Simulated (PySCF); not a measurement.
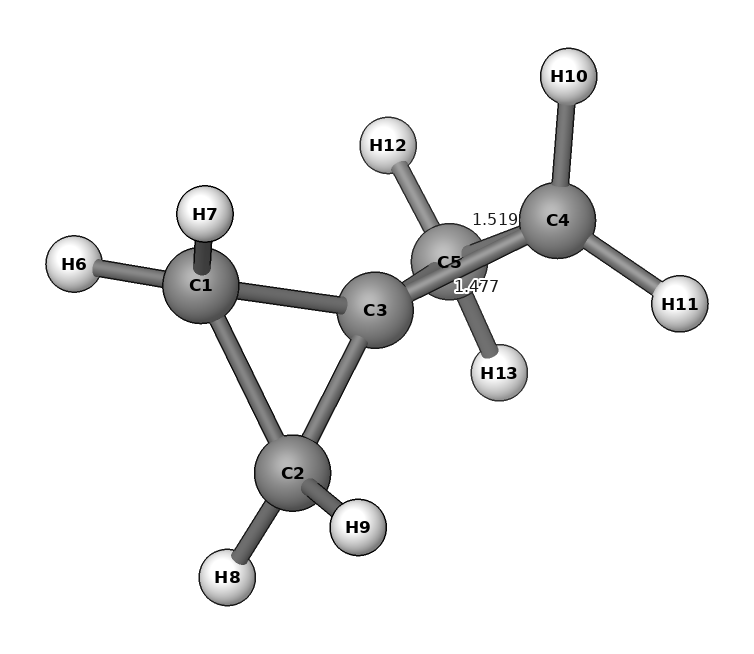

The numbers beside the sticks are distances in Å. Sticks don't show bond order. Computed geometry: PBE0-D3(BJ)/def2-SVP optimisation. No frequency run is at hand to confirm it as a minimum.

Assign a bond order to each marked bond.

Answer. C3–C4 single; C4–C5 single.

Give the structure as SMILES.

Answer. C1CC12CC2

The PBE0-D3(BJ)/def2-SVP geometry optimisation behind this (13 atoms in its input) took 15 s on one thread of Arm Neoverse V1, with a peak memory of 0.45 GiB. The host was shared, so the time is rough.
